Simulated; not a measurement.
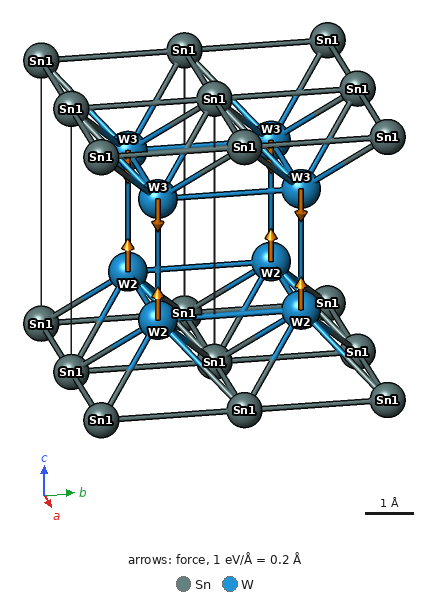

Starting geometry of a crystal of SnW$_{2}$ (a generated structure, set up in P4/mmm) (coarse preliminary run) with the computed forces as orange arrows. A ball-and-stick model of the cell of the calculation, repeated 2 × 2 × 1 with one cell outlined, seen from a free direction.

Method: DFT PBE, scalar-relativistic, plane waves, PAW.

The input:
```yaml
crystal:
  lattice:
    - [3.07478085, 0.0, 0.0]
    - [0.0, 3.07478085, 0.0]
    - [0.0, 0.0, 5.87461827]
  atoms:
    - { symbol: Sn, position: [0.0, 0.0, 0.0] }
    - { symbol: W, position: [0.5, 0.5, 0.27000001] }
    - { symbol: W, position: [0.5, 0.5, 0.72999999] }
basis:
  ecutwfc: 420
kpoints:
  mp_grid: { grid: [6, 6, 4] }
hamiltonian:
  xc: pbe
scf:
  occupations: { method: gaussian, width: 0.1 }
  lower_state_search: "off"
output:
  forces: true
  stress: true
  eigenvalues: true
relax:
  adjacent_minimum: "off"
  f_tol: 0.04
  max_steps: 70
  cell: { stress_tol: 0.4 }
```

Launched with:
```bash
dft run input.yaml --threads 1 --pin off --max-ram 2560MiB --backend cpu --events-out ev --progress --plain --runs-dir out
```

Question: Is this structure relaxed? If not, where do the atoms go?

Answer: It isn't relaxed: the largest force vector, on W atoms, is 3.81 eV/Å. The atoms end up moving mostly along the starting forces (cosine between the two patterns 1.00). Over 10 accepted moves (14 points after the start) the energy falls by 1.503 eV per cell of the calculation. Largest force component: 3.8 eV/Å at the start, 0.0015 eV/Å at the end. The pressure goes from 14.72 to −0.01 GPa. The line search rejected the trial steps at points 7, 9 of the run, counted from 0. The SCF was repeated twice at an unchanged geometry on a basis and grid sized afresh for the cell, which shifted the energy by 33.0 meV per cell of the calculation at most. The largest moves relative to the cell, 0.43 Å, are those of W2 and W3. W2 goes along +c. Sn stays in place. Cell: a = b 3.075 → 2.797 Å (−9.0 %), c 5.875 → 7.326 Å (+24.7 %). Volume +3.2 %. Among the contacts that change: W2–W3 3.172 → 4.824 Å, Sn1–W2 2.691 → 3.119 Å, Sn1–Sn1 3.075 → 2.797 Å, W2–W2 3.075 → 2.797 Å. The space group stays P4/mmm (No. 123).

Run time: the PBE cell relaxation behind this (3 atoms in its input) took 42 s of wall time on one thread of Arm Neoverse V1, with a peak memory of 0.35 GiB. The host was shared with other jobs. The program was a development build.
